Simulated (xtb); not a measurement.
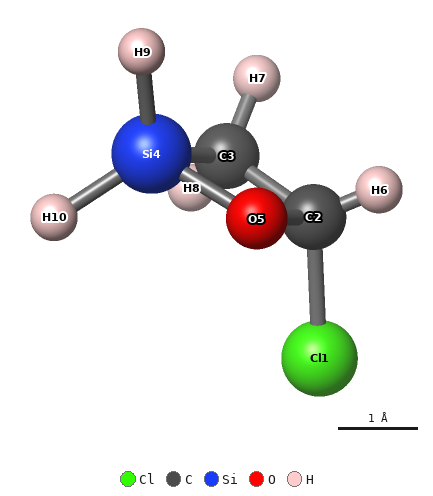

Fig. 1: The structure as given in the input (ball-and-stick view, seen at a tilt; atoms are numbered from 1 in the order of the input). Bond lengths as drawn: C–C 1.52 Å, C–Cl 1.90 Å, C–H 0.91 to 1.15 Å, C–O 1.46 Å, C–Si 1.78 Å, H–Si 1.48 to 1.54 Å and O–Si 1.63 Å.

C₂H₅ClOSi: molecular dynamics

- system: C₂H₅ClOSi, SMILES ClC1C[SiH2]O1
- method: GFN1-xTB, GBSA solvent chcl3 (xtb 6.7.1)

The input (start.xyz)
```
10

Cl    -1.305126    -0.630110    -2.168272
C     -1.081272    -0.175534    -0.333210
C      0.198627    -0.772769     0.218046
Si     0.926889     0.851031     0.321209
O     -0.554576     1.180381    -0.280772
H     -1.871499    -0.197369     0.122101
H      0.013986    -1.370380     1.177443
H      0.719840    -1.605167    -0.347607
H      1.106470     1.555798     1.681354
H      2.027845     1.167375    -0.613788
```

File input.inp
```
$md
   temp=400
   time=0.2
   step=2
   dump=20
   hmass=2
   shake=0
$end
```

Machine: 1 thread of Intel Xeon (Granite Rapids), 176 GiB of memory available, shared host.

Command:
```bash
xtb start.xyz --gfn1 -I input.inp --gbsa chcl3 reference --md -P 1 > start.out 2> xtb.err
```

The program's output
```
* xtb version 6.7.1
   ID    Z sym.   atoms
    1   17 Cl     1
    2    6 C      2, 3
    3   14 Si     4
    4    8 O      5
    5    1 H      6-10

           -------------------------------------------------
          |                Calculation Setup                |
           -------------------------------------------------

          program call               : xtb start.xyz --gfn1 -I input.inp --gbsa chcl3 reference --md -P 1
          coordinate file            : start.xyz
          omp threads                :                     1

molecular fragmentation (1/2 indicates fragments):
1111111112
# atoms in fragment 1/2:     9     1
 fragment masses (1/2) :      107.59        1.01
CMA distance (Bohr)    :   4.984
constraining FC (au)   :  0.0500
########################################################################
[WARNING] Please study the warnings concerning your input carefully
-1- prog_main_parseArguments: The use of '--gfn1' is discouraged, please use '--gfn 1' next time
########################################################################

           -------------------------------------------------
          |                 G F N 1 - x T B                 |
           -------------------------------------------------

      * Hamiltonian:
        H0-scaling (s, p, d)           1.850000    2.250000    2.000000
        zeta-weighting                 0.000000
      * Dispersion:
        s8                             2.400000
        a1                             0.630000
        a2                             5.000000
        s9                             0.000000
      * Repulsion:
        kExp                           1.500000
        rExp                           1.000000
      * Coulomb:
        alpha                          2.000000
        third order                    atomic
        anisotropic                    false
      * Halogen bond correction:
        rad-scale                      1.300000
        damping                        0.440000

      * Solvation model:               GBSA
        Solvent                        chcl3
        Parameter file                 internal GFN1-xTB/GBSA
        Dielectric constant                7.0000E+00
        Reference state                gsolv=reference [X=1]
        Free energy shift                  2.0635E-03 Eh       1.2949E+00 kcal/mol
        Temperature                        4.0000E+02 K
        Density                            1.4900E+00 kg/L
        Solvent mass                       1.1938E+02 g/mol
        Interaction kernel             Still
        Born radius scaling (c1)           1.4929E+00
        Born radii integrator          GBOBC
        Born offset                        6.4057E-02 a0       1.2105E-01 AA
        H-bond correction              false
        Ion screening                  false
        Surface tension                    1.0000E-05 Eh       1.5569E+01 dyn/cm
        Grid points                               230 per atom

          ...................................................
          :                      SETUP                      :
          :.................................................:
          :  # basis functions                  42          :
          :  # atomic orbitals                  40          :
          :  # shells                           22          :
          :  # electrons                        30          :
          :  # halogen bonds                     1          :
          :  max. iterations                   250          :
          :  Hamiltonian                  GFN1-xTB          :
          :  restarted?                      false          :
          :  GBSA solvation                   true          :
          :  PC potential                    false          :
          :  electronic temp.          300.0000000     K    :
          :  accuracy                    1.0000000          :
          :  -> integral cutoff          0.2500000E+02      :
          :  -> integral neglect         0.1000000E-07      :
          :  -> SCF convergence          0.1000000E-05 Eh   :
          :  -> wf. convergence          0.2000000E-04 e    :
          :  Broyden damping             0.4000000          :
          :  net charge                          0          :
          :  unpaired electrons                  0          :
          ...................................................

 iter      E             dE          RMSdq      gap      omega  full diag
   1    -17.8195743 -0.178196E+02  0.743E+00    6.14       0.0  T
   2    -17.8844323 -0.648580E-01  0.438E+00    5.49       1.0  T
   3    -17.8847035 -0.271163E-03  0.126E+00    5.65       1.0  T
   4    -17.8854101 -0.706677E-03  0.126E-01    5.50       1.0  T
   5    -17.8854916 -0.814235E-04  0.510E-02    5.53       1.0  T
   6    -17.8855028 -0.112331E-04  0.922E-03    5.52       3.4  T
   7    -17.8855031 -0.320983E-06  0.208E-03    5.52      15.2  T
   8    -17.8855031 -0.384908E-07  0.834E-04    5.52      37.9  T
   9    -17.8855031 -0.431808E-08  0.226E-04    5.52     139.9  T
  10    -17.8855031 -0.476124E-09  0.251E-05    5.52    1260.2  T
  11    -17.8855031 -0.390799E-12  0.167E-05    5.52    1898.4  T

   *** convergence criteria satisfied after 11 iterations ***

         #    Occupation            Energy/Eh            Energy/eV
      -------------------------------------------------------------
         1        2.0000           -0.8976302             -24.4258
       ...           ...                  ...                  ...
         9        2.0000           -0.5182135             -14.1013
        10        2.0000           -0.4966520             -13.5146
        11        2.0000           -0.4878529             -13.2752
        12        2.0000           -0.4654235             -12.6648
        13        2.0000           -0.4611487             -12.5485
        14        2.0000           -0.4568378             -12.4312
        15        2.0000           -0.4445027             -12.0955 (HOMO)
        16                         -0.2414890              -6.5713 (LUMO)
        17                         -0.2164987              -5.8912
        18                         -0.1722308              -4.6866
        19                         -0.1267819              -3.4499
        20                         -0.1200023              -3.2654
       ...                                ...                  ...
        40                          1.3396560              36.4539
      -------------------------------------------------------------
                  HL-Gap            0.2030137 Eh            5.5243 eV
             Fermi-level           -0.3429959 Eh           -9.3334 eV

 SCC (total)                   0 d,  0 h,  0 min,  0.007 sec
 SCC setup                      ...        0 min,  0.000 sec (  2.508%)
 Dispersion                     ...        0 min,  0.000 sec (  0.276%)
 classical contributions        ...        0 min,  0.000 sec (  0.178%)
 integral evaluation            ...        0 min,  0.002 sec ( 25.100%)
 iterations                     ...        0 min,  0.002 sec ( 26.789%)
 molecular gradient             ...        0 min,  0.003 sec ( 44.168%)
 printout                       ...        0 min,  0.000 sec (  0.913%)

         :::::::::::::::::::::::::::::::::::::::::::::::::::::
         ::                     SUMMARY                     ::
         :::::::::::::::::::::::::::::::::::::::::::::::::::::
         :: total energy             -17.728007474294 Eh    ::
         :: total w/o Gsasa/hb       -17.723004872339 Eh    ::
         :: gradient norm              0.349062752031 Eh/a0 ::
         :: HOMO-LUMO gap              5.524284165985 eV    ::
         ::.................................................::
         :: SCC energy               -17.885503149651 Eh    ::
         :: -> electrostatic           0.047622303174 Eh    ::
         :: -> Gsolv                  -0.010539208310 Eh    ::
         ::    -> Gelec               -0.005536606355 Eh    ::
         ::    -> Gsasa               -0.007066129507 Eh    ::
         ::    -> Ghb                  0.000000000000 Eh    ::
         ::    -> Gshift               0.002063527552 Eh    ::
         :: repulsion energy           0.161205894974 Eh    ::
         :: dispersion energy         -0.003710219616 Eh    ::
         :: halogen bond corr.         0.000000000000 Eh    ::
         :: add. restraining           0.000000000000 Eh    ::
         :: total charge               0.000000000000 e     ::
         :::::::::::::::::::::::::::::::::::::::::::::::::::::

           -------------------------------------------------
          |                Property Printout                |
           -------------------------------------------------

    * Orbital Energies and Occupations

         #    Occupation            Energy/Eh            Energy/eV
      -------------------------------------------------------------
         1        2.0000           -0.8976302             -24.4258
       ...           ...                  ...                  ...
         3        2.0000           -0.6799631             -18.5027
         4        2.0000           -0.6580480             -17.9064
         5        2.0000           -0.6063751             -16.5003
         6        2.0000           -0.5918316             -16.1046
         7        2.0000           -0.5819370             -15.8353
         8        2.0000           -0.5595005             -15.2248
         9        2.0000           -0.5182135             -14.1013
        10        2.0000           -0.4966520             -13.5146
        11        2.0000           -0.4878529             -13.2752
        12        2.0000           -0.4654235             -12.6648
        13        2.0000           -0.4611487             -12.5485
        14        2.0000           -0.4568378             -12.4312
        15        2.0000           -0.4445027             -12.0955 (HOMO)
        16                         -0.2414890              -6.5713 (LUMO)
        17                         -0.2164987              -5.8912
        18                         -0.1722308              -4.6866
        19                         -0.1267819              -3.4499
        20                         -0.1200023              -3.2654
        21                         -0.0975471              -2.6544
        22                         -0.0660030              -1.7960
        23                         -0.0634236              -1.7258
        24                         -0.0478109              -1.3010
        25                         -0.0405733              -1.1041
        26                         -0.0313681              -0.8536
       ...                                ...                  ...
        40                          1.3396560              36.4539
      -------------------------------------------------------------
                  HL-Gap            0.2030137 Eh            5.5243 eV
             Fermi-level           -0.3429959 Eh           -9.3334 eV

  Mulliken/CM5 charges         n(s)   n(p)   n(d)
     1Cl   -0.21360 -0.21487   1.967  5.258 -0.012
     2C     0.31981  0.27083   1.044  2.637  0.000
     3C    -0.14753 -0.18843   1.042  3.106  0.000
     4Si    0.40490  0.18684   1.209  1.655  0.731
     5O    -0.45104 -0.50096   1.667  4.784  0.000
     6H     0.06947  0.16696   0.931  0.000  0.000
     7H     0.06024  0.11181   0.940  0.000  0.000
     8H     0.06098  0.11388   0.939  0.000  0.000
     9H    -0.05607  0.01653   1.056  0.000  0.000
    10H    -0.04717  0.03739   1.047  0.000  0.000

Wiberg/Mayer (AO) data.
largest (>0.10) Wiberg bond orders for each atom

 ---------------------------------------------------------------------------
     #   Z sym  total        # sym  WBO       # sym  WBO       # sym  WBO
 ---------------------------------------------------------------------------
     1  17 Cl   0.977 --     2 C    0.885
     2   6 C    3.848 --     3 C    1.002     6 H    0.988     5 O    0.908
                             1 Cl   0.885
     3   6 C    3.944 --     4 Si   1.012     2 C    1.002     8 H    0.931
                             7 H    0.924
     4  14 Si   4.297 --     5 O    1.265     3 C    1.012    10 H    0.929
                             9 H    0.926
     5   8 O    2.256 --     4 Si   1.265     2 C    0.908
     6   1 H    1.018 --     2 C    0.988
     7   1 H    0.997 --     3 C    0.924
     8   1 H    1.005 --     3 C    0.931
     9   1 H    0.993 --     4 Si   0.926
    10   1 H    0.995 --     4 Si   0.929
 ---------------------------------------------------------------------------

Topologies differ in total number of bonds
Writing topology from bond orders to xtbtopo.mol

 dipole moment from electron density (au)
     X       Y       Z
   0.3455  -0.7544   1.1071  total (Debye):    3.516

           -------------------------------------------------
          | TOTAL ENERGY              -17.728007474294 Eh   |
          | GRADIENT NORM               0.349062752031 Eh/α |
          | HOMO-LUMO GAP               5.524284165985 eV   |
           -------------------------------------------------
           -------------------------------------------------
          |               Molecular Dynamics                |
           -------------------------------------------------
 trajectories on xtb.trj or xtb.trj.<n>

 MD time /ps        :    0.20
 dt /fs             :    2.00
 SCC accuracy       :    2.00
 temperature /K     :  400.00
 max steps          :   100
 block length (av.) :  2500
 dumpstep(trj) /fs  :   20.00    10
 dumpstep(coords)/fs: 1000.00   500
 H atoms mass (amu) :     2
 # deg. of freedom  :    30
 SHAKE off
 Berendsen THERMOSTAT on
         time (ps)    <Epot>      Ekin   <T>   T     Etot
      0    0.00      0.00000   0.0475    0.    0.   -17.68051
 average properties
 Epot               :  -17.553897782299671
 Epot (accurate SCC):  -17.722998052541971
 Ekin               :   4.7327100046248245E-002
 Etot               :  -17.506570682253425
 T                  :   996.31535182108769
 normal exit of md()

------------------------------------------------------------------------
------------------------------------------------------------------------
 total:
 *  cpu-time:     0 d,  0 h,  0 min,  0.718 sec
 * ratio c/w:     1.000 speedup
 SCF:
 *  cpu-time:     0 d,  0 h,  0 min,  0.007 sec
 * ratio c/w:     1.000 speedup
 MD:
 *  cpu-time:     0 d,  0 h,  0 min,  0.706 sec
 * ratio c/w:     1.000 speedup
```

Trajectory as extended XYZ (Å, eV, eV/Å), 10 frames, from step=0 to step=9
```
10
Properties=species:S:1:pos:R:3 step=0 time_fs=0.0 energy=-482.40366
Cl   -1.3051   -0.6301   -2.1683
C    -1.0813   -0.1755   -0.3332
C     0.1986   -0.7728    0.2180
Si    0.9269    0.8510    0.3212
O    -0.5546    1.1804   -0.2808
H    -1.8715   -0.1974    0.1221
H     0.0140   -1.3704    1.1774
H     0.7198   -1.6052   -0.3476
H     1.1065    1.5558    1.6813
H     2.0278    1.1674   -0.6138
10
Properties=species:S:1:pos:R:3 step=1 time_fs=20.0 energy=-482.49581
Cl   -1.2883   -0.6058   -2.1437
C    -0.9771   -0.1500   -0.4737
C     0.1751   -0.9816    0.2760
Si    0.9667    0.9302    0.3508
O    -0.6939    1.1962   -0.2873
H    -2.0664   -0.5724    0.0962
H    -0.2546   -1.3295    1.2308
H     0.4429   -1.8215   -0.2351
H     1.5207    1.8825    1.4358
H     2.0808    0.9368   -0.7421
10
Properties=species:S:1:pos:R:3 step=2 time_fs=40.0 energy=-481.71664
Cl   -1.2421   -0.5688   -2.1451
C    -0.9766   -0.2869   -0.3805
C     0.1296   -0.9189    0.3592
Si    0.8811    0.8857    0.2425
O    -0.5604    1.1699   -0.1979
H    -2.2576   -0.0756    0.1421
H    -0.3066   -1.2638    1.2571
H     0.8251   -1.6502   -0.3338
H     1.1726    1.7559    1.4895
H     1.8756    0.9541   -0.9981
10
Properties=species:S:1:pos:R:3 step=3 time_fs=60.0 energy=-482.47501
Cl   -1.1716   -0.5463   -2.1038
C    -1.0769   -0.1144   -0.3204
C     0.1555   -0.8421    0.3612
Si    0.9318    0.7823    0.2059
O    -0.8086    1.2256   -0.3249
H    -2.0054   -0.5616    0.2531
H     0.1037   -1.4767    1.3344
H     0.4610   -1.7829   -0.2091
H     1.2384    1.5062    1.5541
H     1.9822    1.1438   -0.9497
10
Properties=species:S:1:pos:R:3 step=4 time_fs=80.0 energy=-482.52973
Cl   -1.1172   -0.5673   -2.0291
C    -1.1572   -0.1628   -0.3774
C     0.0888   -0.9898    0.2170
Si    0.8549    0.8703    0.1446
O    -0.6516    1.1849   -0.1777
H    -2.0203   -0.2715    0.0287
H    -0.1899   -1.0546    1.2263
H     0.3351   -1.8331   -0.2997
H     1.3873    1.3800    1.5292
H     2.0108    1.2475   -0.9354
10
Properties=species:S:1:pos:R:3 step=5 time_fs=100.0 energy=-482.13649
Cl   -1.1193   -0.5985   -2.1268
C    -1.0708   -0.1616   -0.3042
C     0.0610   -0.8804    0.3231
Si    0.9732    0.8458    0.1472
O    -0.8098    1.2439   -0.0783
H    -2.3090   -0.2675    0.1076
H    -0.2599   -1.2462    1.2908
H     0.2583   -1.9110   -0.3522
H     1.3804    1.3910    1.5661
H     1.7426    1.2648   -1.2408
10
Properties=species:S:1:pos:R:3 step=6 time_fs=120.0 energy=-482.37877
Cl   -1.1438   -0.5704   -2.1732
C    -1.0854   -0.1081   -0.3074
C     0.1202   -0.8169    0.3837
Si    0.9114    0.7783    0.1946
O    -0.7883    1.2209   -0.1059
H    -2.1891   -0.5806   -0.0015
H    -0.0201   -1.2462    1.5197
H     0.4988   -1.7467   -0.1254
H     1.7169    1.6293    1.2477
H     1.6666    1.1066   -1.2346
10
Properties=species:S:1:pos:R:3 step=7 time_fs=140.0 energy=-482.10021
Cl   -1.1486   -0.5034   -2.0944
C    -1.0586   -0.3106   -0.4034
C     0.1395   -1.0212    0.3964
Si    0.8330    0.8977    0.1708
O    -0.6597    1.1739   -0.1707
H    -1.8717   -0.2969    0.0344
H    -0.3994   -1.0820    1.3033
H     0.5223   -1.8940   -0.0487
H     1.5909    1.7218    1.2577
H     1.7122    0.6678   -1.1853
10
Properties=species:S:1:pos:R:3 step=8 time_fs=160.0 energy=-482.58949
Cl   -1.1515   -0.4915   -2.0969
C    -1.0240   -0.2035   -0.2910
C     0.0862   -0.9003    0.4181
Si    0.9191    0.8350    0.1480
O    -0.7626    1.1407   -0.2608
H    -2.0869   -0.6732    0.1326
H    -0.0955   -1.3462    1.3439
H     0.3654   -1.9054   -0.1779
H     1.1424    1.7440    1.3835
H     2.0074    0.8629   -1.0403
10
Properties=species:S:1:pos:R:3 step=9 time_fs=180.0 energy=-482.12904
Cl   -1.1547   -0.5566   -2.1117
C    -1.1379   -0.1951   -0.3423
C     0.1424   -0.8914    0.2738
Si    0.8812    0.7931    0.1529
O    -0.6729    1.1736   -0.1546
H    -2.3096   -0.0125    0.2716
H    -0.0051   -1.1782    1.4756
H     0.6395   -1.6620   -0.2311
H     1.2112    1.6187    1.4344
H     2.0150    1.2915   -0.7899
```

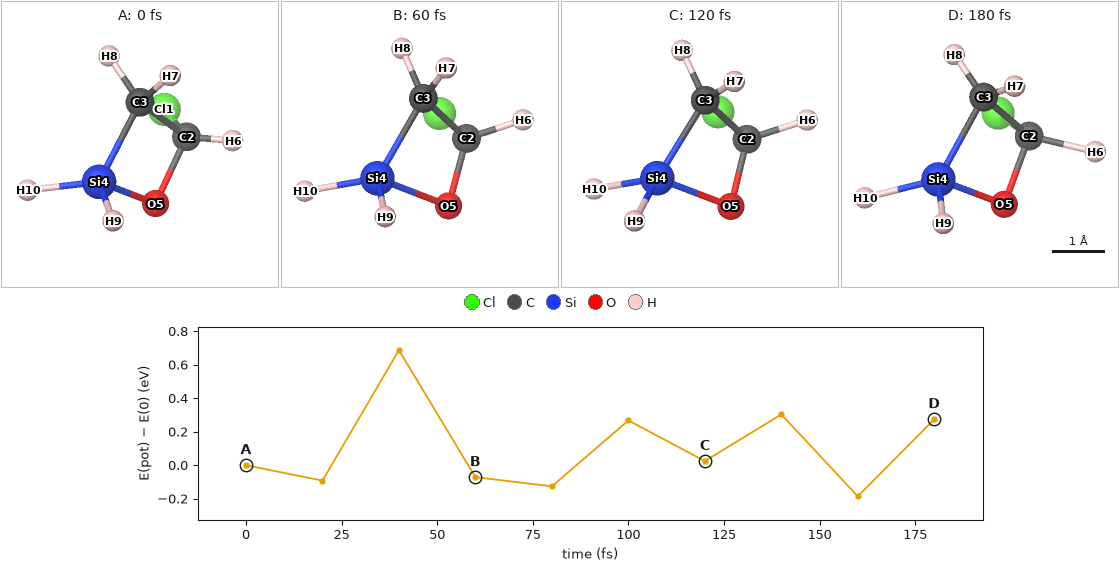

Fig. 2: Frames of the molecular dynamics (ball-and-stick, seen at a tilt) above the curves, on which the letters mark them. The trajectory kept here has 10 frames over 180 fs. The potential energy ends 0.275 eV above its first value. After an unweighted best fit of the last frame on the first, the root-mean-square displacement is 0.22 Å, and H6 has moved furthest (0.40 Å).

Summary

```tsv
quantity	value
outcome	finished
trajectory	10 frames kept, 180 fs
electrons treated	30
potential energy (first step)	−17.728007 hartree
dispersion energy (first step)	−0.003710 hartree
solvation energy (first step)	−0.010539 hartree
basis functions (first step)	42
wall time	0.74 s
peak memory	0.068 GiB
```

Notes

So short a trajectory is not equilibrated.
